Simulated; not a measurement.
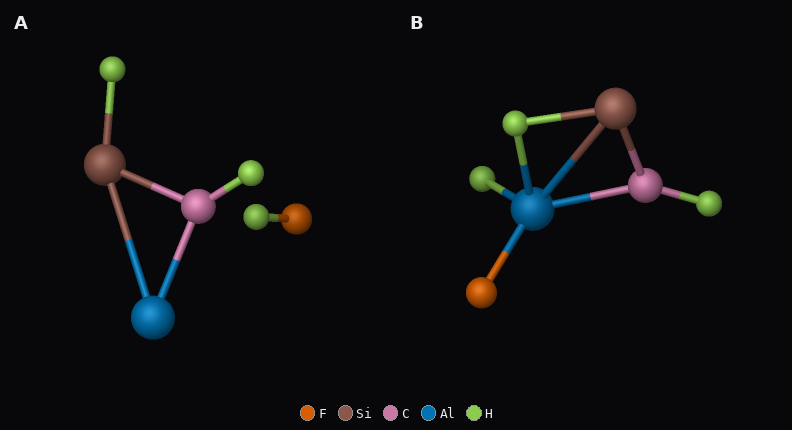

2 stationary structures of one formula. State: charge −1, singlet. Geometries: PBE0-D4/def2-TZVPD. Electronic energies: RHF-CCSD(T) (frozen core)/def2-TZVPPD, without zero-point energy. No frequency run is at hand to confirm each as a minimum. Each is one conformer, not always the lowest.

Which structure is the most stable?

Answer. B is lowest (C1); A lies 2.832 eV above it (C1).

Give E(B) − E(A) in eV at these levels too: ωB97M-V/def2-TZVPPD; B3LYP-D4/def2-TZVPPD; r2SCAN-D4/def2-TZVPPD; PBE0-D4/def2-TZVPPD; RHF-CCSD(T) (frozen core)/def2-TZVPPD; PBE0-D4/def2-TZVPD; PBE-D4/def2-TZVPPD.

```
                                level  E(B) − E(A) (eV)
                  ωB97M-V/def2-TZVPPD            −2.849
                 B3LYP-D4/def2-TZVPPD            −2.798
                r2SCAN-D4/def2-TZVPPD            −2.946
                  PBE0-D4/def2-TZVPPD            −2.720
RHF-CCSD(T) (frozen core)/def2-TZVPPD            −2.832
                   PBE0-D4/def2-TZVPD            −2.753
                   PBE-D4/def2-TZVPPD            −2.580
```

Timing: 14 timed runs behind this (inputs of 7 atoms) took 2.6 to 71 s of wall time each (median 4.8 s), on 2 threads of Arm Neoverse V2. The hosts were shared with other jobs. The program was a development build.
